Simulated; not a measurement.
# Geometry relaxation of C3H6N (charge +1)

The run: geometry relaxation of C3H6N, charge +1. Method and program: RHF/def2-SVP.

It belongs to a series of runs on one base structure; here: end point A relaxed. Figures and captions count atoms from 1; the log counts them from 0 in places.

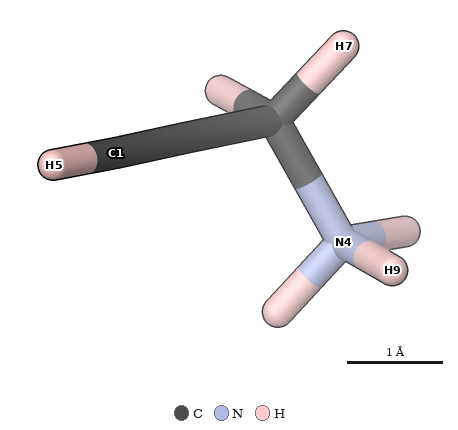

Fig. 1: The starting structure (stick view, seen at a tilt; atoms are numbered from 1 in the order of the input). Bond lengths as drawn: C–C 1.20 to 1.45 Å, C–H 1.05 to 1.09 Å, C–N 1.50 Å and H–N 1.03 Å.

**Results in brief**

| quantity | value |
| --- | --- |
| outcome | converged |
| total energy | −4656.4023 eV |
| mean-field energy | −4656.4023 eV |
| largest force (length of the vector) at the end | 0.017 eV/Å |
| hardware | 1 thread of AMD EPYC (Zen 3), 189 GiB of memory available, shared host |
| wall time | 27 s |
| peak memory | 0.16 GiB |

**Input**
```yaml
crystal:
  periodic: [false, false, false]
  atoms:
    - { symbol: C, position_ang: [-0.75198, 1.43024, -1.56237] }
    - { symbol: C, position_ang: [-0.07901, 0.7414, -0.85234] }
    - { symbol: C, position_ang: [0.72674, -0.09471, 0.0125] }
    - { symbol: "N", position_ang: [-0.15699, -0.82738, 0.98421] }
    - { symbol: H, position_ang: [-1.32837, 2.03984, -2.19586] }
    - { symbol: H, position_ang: [1.27999, -0.82375, -0.58538] }
    - { symbol: H, position_ang: [1.43643, 0.52143, 0.57082] }
    - { symbol: H, position_ang: [-0.83138, -1.40977, 0.46846] }
    - { symbol: H, position_ang: [-0.68919, -0.14993, 1.54808] }
    - { symbol: H, position_ang: [0.39376, -1.42737, 1.61188] }
total_charge: 1
basis:
  gaussian: { orbitals: def2-SVP }
hamiltonian:
  xc: hf
relax:
  f_tol: 0.02
  max_steps: 50
```

Run as:
```bash
dft run input.yaml --threads 1 --pin off --max-ram 2048MiB --backend cpu --events-out ev --progress --plain --runs-dir out
```

**What the program printed**
```
The last accepted step is kept in [file] (removed where the run ends without a failure and the disk answers)
Engine: dft, x86_64-unknown-linux-gnu
Functional definition: HF
  exchange = exact_x
  correlation = 0
982 factors; integrals over basis functions are off by at most 2.2e-4 eV
mean field evaluation 1: about -4652.5979 eV, gradient 3.7e1 eV
mean field evaluation 2: about -4652.6006 eV, gradient 3.7e1 eV
mean field evaluation 4: about -4656.3076 eV, gradient 4.3e0 eV
mean field evaluation 8: about -4656.3578 eV, gradient 2.5e-5 eV
mean field -4656.35759232 eV, -171.1179853252 hartree, gradient 1.7e-5 eV, S^2 0.000000; 0 other end points of the search recorded, 0 dependent functions left out
the calculation of the forces begins
reference -4656.35759232 eV, -171.1179853252 hartree; 15, 15 occupied and 71, 71 virtual orbitals, 982 factors
relax step   1: F+E_penalty+E_count = -4656.35759232 eV  Δ(F+E_penalty+E_count) = +0.000e0 eV  max|allowed force component| = 9.800e-1 eV/Å  Δτ_max = 0.0000 Å  (35 SCF iters, accepted)
these checks for a lower state are left out or cut short: starts, cluster_reference, orbital_swaps, neighbouring_geometries, increment
982 factors; integrals over basis functions are off by at most 2.1e-4 eV
mean field evaluation 16: about -4656.4004 eV, gradient 2.5e-5 eV
mean field -4656.40037690 eV, -171.1195576294 hartree, gradient 2.5e-5 eV, S^2 0.000000; 0 other end points of the search recorded, 0 dependent functions left out
the calculation of the forces begins
reference -4656.40037690 eV, -171.1195576294 hartree; 15, 15 occupied and 71, 71 virtual orbitals, 982 factors
relax step   2: F+E_penalty+E_count = -4656.40037690 eV  Δ(F+E_penalty+E_count) = -4.278e-2 eV  max|allowed force component| = 2.069e-1 eV/Å  Δτ_max = 0.0275 Å  (26 SCF iters, accepted)
these checks for a lower state are left out or cut short: starts, cluster_reference, orbital_swaps, neighbouring_geometries, increment
982 factors; integrals over basis functions are off by at most 2.0e-4 eV
mean field -4656.40212797 eV, -171.1196219801 hartree, gradient 2.4e-5 eV, S^2 0.000000; 0 other end points of the search recorded, 0 dependent functions left out
the calculation of the forces begins
reference -4656.40212797 eV, -171.1196219801 hartree; 15, 15 occupied and 71, 71 virtual orbitals, 982 factors
relax step   3: F+E_penalty+E_count = -4656.40212797 eV  Δ(F+E_penalty+E_count) = -1.751e-3 eV  max|allowed force component| = 3.353e-2 eV/Å  Δτ_max = 0.0064 Å  (26 SCF iters, accepted)
these checks for a lower state are left out or cut short: starts, cluster_reference, orbital_swaps, neighbouring_geometries, increment
982 factors; integrals over basis functions are off by at most 2.1e-4 eV
mean field -4656.40221230 eV, -171.1196250791 hartree, gradient 2.2e-5 eV, S^2 0.000000; 0 other end points of the search recorded, 0 dependent functions left out
the calculation of the forces begins
reference -4656.40221230 eV, -171.1196250791 hartree; 15, 15 occupied and 71, 71 virtual orbitals, 982 factors
relax step   4: F+E_penalty+E_count = -4656.40221230 eV  Δ(F+E_penalty+E_count) = -8.433e-5 eV  max|allowed force component| = 2.485e-2 eV/Å  Δτ_max = 0.0024 Å  (26 SCF iters, accepted)
these checks for a lower state are left out or cut short: starts, cluster_reference, orbital_swaps, neighbouring_geometries, increment
982 factors; integrals over basis functions are off by at most 2.1e-4 eV
mean field -4656.40219448 eV, -171.1196244244 hartree, gradient 2.2e-5 eV, S^2 0.000000; 0 other end points of the search recorded, 0 dependent functions left out
the calculation of the forces begins
reference -4656.40219448 eV, -171.1196244244 hartree; 15, 15 occupied and 71, 71 virtual orbitals, 982 factors
relax step   5: F+E_penalty+E_count = -4656.40219448 eV  Δ(F+E_penalty+E_count) = +1.782e-5 eV  max|allowed force component| = 5.303e-2 eV/Å  Δτ_max = 0.0049 Å  (27 SCF iters, rejected (line search))
these checks for a lower state are left out or cut short: starts, cluster_reference, orbital_swaps, neighbouring_geometries, increment
982 factors; integrals over basis functions are off by at most 2.1e-4 eV
mean field evaluation 32: about -4656.4003 eV, gradient 2.6e-1 eV
mean field -4656.40227768 eV, -171.1196274820 hartree, gradient 2.2e-5 eV, S^2 0.000000; 0 other end points of the search recorded, 0 dependent functions left out
the calculation of the forces begins
reference -4656.40227768 eV, -171.1196274820 hartree; 15, 15 occupied and 71, 71 virtual orbitals, 982 factors
relax step   6: F+E_penalty+E_count = -4656.40227768 eV  Δ(F+E_penalty+E_count) = -6.539e-5 eV  max|allowed force component| = 1.271e-2 eV/Å  Δτ_max = 0.0024 Å  (27 SCF iters, accepted)
```

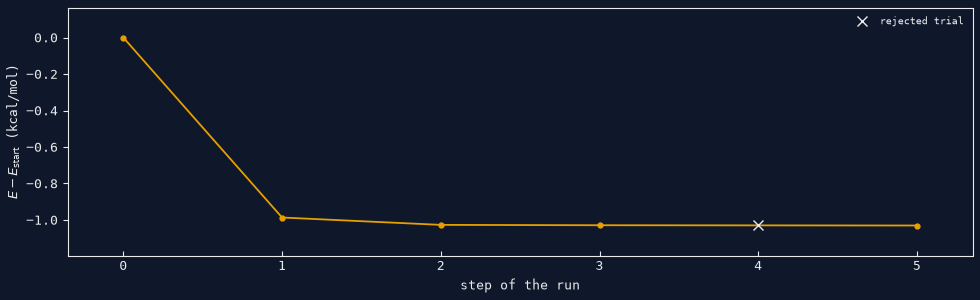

Fig. 2: Progress of the relaxation, step by step (the first geometry is step 0 here and step 1 in the log).

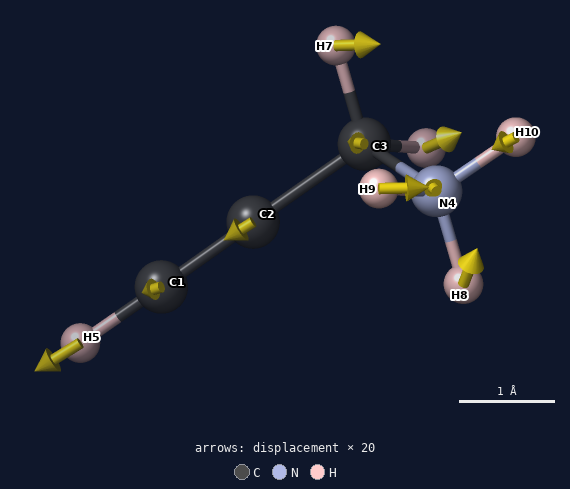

Fig. 3: The starting structure with the displacements as yellow arrows, magnified 20 times (ball-and-stick view, seen at a tilt). The two geometries are laid on each other by the best rigid fit. H5 moves most after the best rigid fit: 0.029 Å. Largest moves by element: H 0.029 Å, C 0.019 Å, N 0.011 Å. Among the contacts that change: C1–H5 1.051 → 1.069 Å, N4–H10 1.028 → 1.015 Å, C2–C3 1.448 → 1.459 Å, C1–C2 1.196 → 1.189 Å. Over 5 geometry steps the energy falls by 1.03 kcal/mol. Largest force component: 0.98 eV/Å at the start, 0.013 eV/Å at the end. The line search rejected the trial step at point 4 (counted from 0) and went back. (Atoms are counted from 1 in the order of the input.)

```
982 factors; integrals over basis functions are off by at most 2.1e-4 eV
mean field -4656.40227768 eV, -171.1196274820 hartree, gradient 2.2e-5 eV, S^2 0.000000; 1 other end points of the search recorded, 0 dependent functions left out
the calculation of the forces begins
reference -4656.40227768 eV, -171.1196274820 hartree; 15, 15 occupied and 71, 71 virtual orbitals, 982 factors
Total energy: -4656.40227768 eV, -171.1196274820 hartree
Atom 0 at    -0.752850     1.438373    -1.572876 Å, force     0.007380     0.007776    -0.012715 eV/Å
Atom 1 at    -0.087966     0.752672    -0.864487 Å, force    -0.006163    -0.002094     0.005112 eV/Å
Atom 2 at     0.730985    -0.086901     0.002906 Å, force     0.002750    -0.006633     0.007015 eV/Å
Atom 3 at    -0.149534    -0.822917     0.977933 Å, force    -0.002215    -0.006578     0.008005 eV/Å
Atom 4 at    -1.342372     2.057561    -2.214636 Å, force    -0.005877    -0.000254     0.002143 eV/Å
Atom 5 at     1.281070    -0.837002    -0.561197 Å, force     0.000330     0.001205    -0.001826 eV/Å
Atom 6 at     1.435303     0.500666     0.587849 Å, force     0.000289     0.001668    -0.001477 eV/Å
Atom 7 at    -0.822736    -1.409057     0.493227 Å, force     0.002382     0.003214    -0.000495 eV/Å
Atom 8 at    -0.681393    -0.175440     1.552044 Å, force     0.002221    -0.000361    -0.003315 eV/Å
Atom 9 at     0.389495    -1.417955     1.599238 Å, force    -0.001097     0.002056    -0.002447 eV/Å
Dipole moment:    -0.063193    -0.733448     0.862241 e Å
```

**Trajectory as extended XYZ (Å, eV, eV/Å), 6 frames, from step=1 to step=6**
```
10
Properties=species:S:1:pos:R:3:forces:R:3 step=1 energy=-4656.35759
C    -0.7520    1.4302   -1.5624    0.9800  -0.9582   0.9734
C    -0.0790    0.7414   -0.8523   -0.9491   0.7800  -0.7695
C     0.7267   -0.0947    0.0125    0.5017   0.0745  -0.1612
N    -0.1570   -0.8274    0.9842   -0.0587  -0.0666   0.0883
H    -1.3284    2.0398   -2.1959   -0.4525   0.4611  -0.4722
H     1.2800   -0.8237   -0.5854   -0.0774  -0.0512   0.3191
H     1.4364    0.5214    0.5708   -0.1084  -0.2920   0.1083
H    -0.8314   -1.4098    0.4685    0.3530   0.3009   0.4800
H    -0.6892   -0.1499    1.5481    0.2585  -0.5607  -0.2594
H     0.3938   -1.4274    1.6119   -0.4472   0.3122  -0.3068
10
Properties=species:S:1:pos:R:3:forces:R:3 step=2 energy=-4656.40038
C    -0.7549    1.4354   -1.5683    0.0143   0.0347  -0.0507
C    -0.0859    0.7518   -0.8637   -0.0024  -0.0681   0.0849
C     0.7292   -0.0883    0.0046    0.2069  -0.0080  -0.0208
N    -0.1493   -0.8231    0.9781   -0.1057   0.0089   0.0043
H    -1.3416    2.0533   -2.2096   -0.0760   0.0614  -0.0574
H     1.2797   -0.8389   -0.5624   -0.0215   0.0523   0.0485
H     1.4349    0.5016    0.5893   -0.0338  -0.0506  -0.0412
H    -0.8220   -1.4064    0.4840    0.0631   0.0453   0.1226
H    -0.6814   -0.1668    1.5466    0.0437  -0.1351  -0.0321
H     0.3912   -1.4186    1.6013   -0.0887   0.0592  -0.0583
10
Properties=species:S:1:pos:R:3:forces:R:3 step=3 energy=-4656.40213
C    -0.7551    1.4366   -1.5700    0.0335   0.0062  -0.0184
C    -0.0855    0.7523   -0.8644   -0.0301   0.0049   0.0023
C     0.7325   -0.0879    0.0037    0.0211   0.0164  -0.0229
N    -0.1502   -0.8221    0.9770    0.0135   0.0087  -0.0117
H    -1.3449    2.0557   -2.2121   -0.0058  -0.0092   0.0146
H     1.2833   -0.8377   -0.5603   -0.0085  -0.0037   0.0019
H     1.4377    0.4993    0.5882   -0.0083   0.0002   0.0051
H    -0.8228   -1.4065    0.4904   -0.0105  -0.0149  -0.0028
H    -0.6822   -0.1729    1.5483   -0.0077   0.0062   0.0157
H     0.3871   -1.4169    1.5992    0.0028  -0.0147   0.0162
10
Properties=species:S:1:pos:R:3:forces:R:3 step=4 energy=-4656.40221
C    -0.7542    1.4377   -1.5715    0.0248   0.0075  -0.0174
C    -0.0859    0.7530   -0.8651   -0.0228  -0.0081   0.0158
C     0.7318   -0.0874    0.0032    0.0113   0.0064  -0.0096
N    -0.1497   -0.8225    0.9775   -0.0025   0.0039  -0.0041
H    -1.3441    2.0566   -2.2133   -0.0065  -0.0047   0.0087
H     1.2821   -0.8376   -0.5605   -0.0008  -0.0011  -0.0018
H     1.4364    0.4998    0.5883   -0.0006   0.0023   0.0009
H    -0.8227   -1.4078    0.4919   -0.0033  -0.0051  -0.0017
H    -0.6818   -0.1742    1.5502   -0.0021   0.0027   0.0054
H     0.3882   -1.4176    1.5994    0.0026  -0.0038   0.0037
10
Properties=species:S:1:pos:R:3:forces:R:3 step=5 energy=-4656.40219 accepted=F
C    -0.7535    1.4383   -1.5723    0.0026   0.0229  -0.0316
C    -0.0894    0.7523   -0.8638   -0.0114   0.0023   0.0013
C     0.7293   -0.0869    0.0030    0.0530  -0.0194   0.0148
N    -0.1494   -0.8232    0.9782   -0.0036   0.0013  -0.0006
H    -1.3403    2.0584   -2.2158   -0.0098  -0.0035   0.0075
H     1.2810   -0.8361   -0.5608   -0.0124  -0.0026  -0.0078
H     1.4353    0.4999    0.5869   -0.0111   0.0099   0.0030
H    -0.8222   -1.4095    0.4937   -0.0059  -0.0078  -0.0034
H    -0.6815   -0.1759    1.5519   -0.0039   0.0051   0.0080
H     0.3907   -1.4172    1.5989    0.0026  -0.0083   0.0089
10
Properties=species:S:1:pos:R:3:forces:R:3 step=6 energy=-4656.40228
C    -0.7529    1.4384   -1.5729    0.0074   0.0078  -0.0127
C    -0.0880    0.7527   -0.8645   -0.0062  -0.0021   0.0051
C     0.7310   -0.0869    0.0029    0.0027  -0.0066   0.0070
N    -0.1495   -0.8229    0.9779   -0.0022  -0.0066   0.0080
H    -1.3424    2.0576   -2.2146   -0.0059  -0.0003   0.0021
H     1.2811   -0.8370   -0.5612    0.0003   0.0012  -0.0018
H     1.4353    0.5007    0.5878    0.0003   0.0017  -0.0015
H    -0.8227   -1.4091    0.4932    0.0024   0.0032  -0.0005
H    -0.6814   -0.1754    1.5520    0.0022  -0.0004  -0.0033
H     0.3895   -1.4180    1.5992   -0.0011   0.0021  -0.0024
```
